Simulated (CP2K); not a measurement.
# SiN2H4F (SMILES N[Si](N)F) at PM3

Aim: the vertical electron affinity of SiN2H4F at PM3, from 2 runs. 

The calculation is run with CP2K 2026.2.

## 1. Starting point

SiN2H4F has 8 atoms, charge 0, and is taken as a doublet. SMILES: `N[Si](N)F`. The shape is that of a PBE0-D4/def2-TZVP optimisation. This is one conformer, not always the lowest.

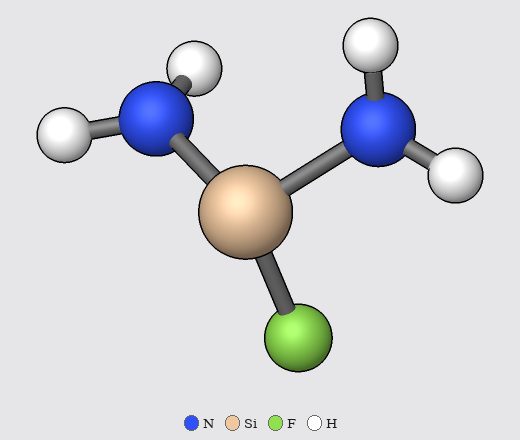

Viewed from a chosen angle; nitrogen blue, silicon light orange, fluorine green, hydrogen white.

## 2. A single-point energy at PM3

gas.inp reads:

```
&global
    project gas
    run_type ENERGY
    print_level MEDIUM
&end global

&force_eval
    method Quickstep
    &dft
        multiplicity 2
        unrestricted_kohn_sham T
        &qs
            method PM3
            eps_default 1.0E-10
            &se
                &coulomb
                    cutoff [angstrom] 50
                    rc_range [angstrom] 0
                &end coulomb
                &exchange
                    cutoff [angstrom] 50
                    rc_range [angstrom] 0
                &end exchange
            &end se
        &end qs
        &poisson
            periodic NONE
            poisson_solver ANALYTIC
        &end poisson
        &scf
            scf_guess ATOMIC
            eps_scf 1.0E-06
            max_scf 100
            &diagonalization
                algorithm STANDARD
            &end diagonalization
            &mixing
                method DIRECT_P_MIXING
                alpha 0.4
            &end mixing
        &end scf
        &print
            &moments
                periodic F
                reference COM
                max_moment 1
            &end moments
            &mo ON
                energies T
                occupation_numbers T
                ndigits 6
                &each
                    qs_scf 0
                &end each
                add_last NUMERIC
            &end mo
            &hirshfeld OFF
            &end hirshfeld
        &end print
    &end dft
    &subsys
        &cell
            abc 19 19 19.3
            periodic NONE
        &end cell
        &coord
            UNIT bohr
            N     -1.5399378     1.9492525    -0.6801124
            Si     0.9773664    -0.0391173    -1.0984978
            N      1.4745533    -1.4991197     1.7209736
            F      0.0856046    -1.8353020    -3.3901687
            H     -2.5165483     2.5490516    -2.2015309
            H     -1.4433728     3.2970052     0.6617821
            H      3.1154025    -2.3712283     2.1174381
            H      0.0209760    -2.1586342     2.7650473
        &end coord
        &topology
            &center_coordinates
            &end center_coordinates
        &end topology
    &end subsys
&end force_eval
```

The run is started by

```sh
OMP_NUM_THREADS=1 cp2k.psmp -i gas.inp > gas.out 2>&1
```

The program printed, shortened:

```text
CP2K| version string:                                       CP2K version 2026.2
[...]
 GLOBAL| Method name                                                        CP2K
[...]
 GLOBAL| Run type                                                         ENERGY
[...]
                             - Atoms:                                          8
[...]
                             - Spherical basis functions:                     20
[...]
 Number of electrons:                                                         13
[...]
     1 P_Mix/Diag. 0.40E+00    0.0     0.36979019       -28.4079912401 -2.84E+01
[...]
    22 DIIS/Diag.  0.64E-07    0.0     0.00000039       -33.1363763678 -4.28E-12
  *** SCF run converged in    22 steps ***
  Core-core repulsion energy [eV]:                           1360.33876023477274
  Core Hamiltonian energy [eV]:                             -1499.35063115999947
  Two-electron integral energy [eV]:                        -1525.34957206752802
  Electronic energy [eV]:                                   -2262.02541719376359
  Total energy [eV]:                                         -901.68665695899062
  Atomic reference energy [eV]:                               897.18331305220829
  Heat of formation [kcal/mol]:                              -103.84958579382746
[...]
 SE_DIPOLE| Moment [Debye]          0.21392317      -0.97155814      -1.12349101
 SE_DIPOLE| Derivative [a.u.]       0.00000000       0.00000000       0.00000000
 ENERGY| Total FORCE_EVAL ( QS ) energy [hartree]            -33.136376367780308
[...]
```

Wall time 0.46 s (1 thread of Arm Neoverse N1, shared host); peak memory 0.14 GiB.

## 3. The singlet anion, same level

gas.inp reads:

```
&GLOBAL
   PROJECT gas
   RUN_TYPE ENERGY
   PRINT_LEVEL MEDIUM
&END GLOBAL

&FORCE_EVAL
   METHOD Quickstep
   &DFT
      CHARGE -1
      MULTIPLICITY 1
      &QS
         METHOD PM3
         EPS_DEFAULT 1.0E-10
         &SE
            &COULOMB
               CUTOFF [angstrom] 50
               RC_RANGE [angstrom] 0
            &END COULOMB
            &EXCHANGE
               CUTOFF [angstrom] 50
               RC_RANGE [angstrom] 0
            &END EXCHANGE
         &END SE
      &END QS
      &POISSON
         PERIODIC NONE
         POISSON_SOLVER ANALYTIC
      &END POISSON
      &SCF
         SCF_GUESS ATOMIC
         EPS_SCF 1.0E-06
         MAX_SCF 100
         &DIAGONALIZATION
            ALGORITHM STANDARD
         &END DIAGONALIZATION
         &MIXING
            METHOD DIRECT_P_MIXING
            ALPHA 0.4
         &END MIXING
      &END SCF
      &PRINT
         &MOMENTS
            PERIODIC F
            REFERENCE COM
            MAX_MOMENT 1
         &END MOMENTS
         &MO ON
            ENERGIES T
            OCCUPATION_NUMBERS T
            NDIGITS 6
            &EACH
               QS_SCF 0
            &END EACH
            ADD_LAST NUMERIC
         &END MO
         &HIRSHFELD OFF
         &END HIRSHFELD
      &END PRINT
   &END DFT
   &SUBSYS
      &CELL
         ABC [angstrom] 19 19 19.3
         PERIODIC NONE
      &END CELL
      &COORD
         UNIT bohr
         N     -1.5399378     1.9492525    -0.6801124
         Si     0.9773664    -0.0391173    -1.0984978
         N      1.4745533    -1.4991197     1.7209736
         F      0.0856046    -1.8353020    -3.3901687
         H     -2.5165483     2.5490516    -2.2015309
         H     -1.4433728     3.2970052     0.6617821
         H      3.1154025    -2.3712283     2.1174381
         H      0.0209760    -2.1586342     2.7650473
      &END COORD
      &TOPOLOGY
         &CENTER_COORDINATES
         &END CENTER_COORDINATES
      &END TOPOLOGY
   &END SUBSYS
&END FORCE_EVAL
```

The run is started by

```sh
OMP_NUM_THREADS=1 cp2k.psmp gas.inp > gas.out
```

The program printed, shortened:

```text
CP2K| version string:                                       CP2K version 2026.2
[...]
 GLOBAL| Method name                                                        CP2K
[...]
 GLOBAL| Run type                                                         ENERGY
[...]
                             - Atoms:                                          8
[...]
                             - Spherical basis functions:                     20
[...]
 Number of electrons:                                                         26
[...]
     1 P_Mix/Diag. 0.40E+00    0.0     0.69217852       -28.6491436190 -2.86E+01
[...]
    17 DIIS/Diag.  0.12E-06    0.0     0.00000077       -33.1791371306 -1.94E-11
  *** SCF run converged in    17 steps ***
  Core-core repulsion energy [eV]:                           1360.33876023477274
  Core Hamiltonian energy [eV]:                             -1525.75408456612172
  Two-electron integral energy [eV]:                        -1474.86982431888873
  Electronic energy [eV]:                                   -2263.18899672556608
  Total energy [eV]:                                         -902.85023649079324
  Atomic reference energy [eV]:                               897.18331305220829
  Heat of formation [kcal/mol]:                              -130.68236936913800
[...]
 SE_DIPOLE| Moment [Debye]          2.53629052       0.90843694      -1.24670469
 SE_DIPOLE| Derivative [a.u.]       0.00000000       0.00000000       0.00000000
 ENERGY| Total FORCE_EVAL ( QS ) energy [hartree]            -33.179137130626344
[...]
```

Run time: 0.42 s. Hardware: 1 thread of Arm Neoverse N1, shared host; peak memory 0.14 GiB.

## 4. Outcome

Level: PM3.

| quantity | value |
| --- | --- |
| doublet SiN2H4F: total energy | -33.13638 Eh |
| doublet SiN2H4F: dipole moment | 1.50 D |
| doublet SiN2H4F: HOMO energy (highest over α and β) | -7.24 eV |
| doublet SiN2H4F: heat of formation | -103.8 kcal/mol |
| singlet anion: total energy | -33.17914 Eh |
| singlet anion: HOMO energy | -1.24 eV |
| singlet anion: heat of formation | -130.7 kcal/mol |
| vertical electron affinity (to the singlet anion) | 1.164 eV |

**Reading.** At fixed nuclei the extra electron is bound by 1.16 eV (112 kJ/mol). A minimal valence basis can't be trusted even for the sign of an electron affinity.
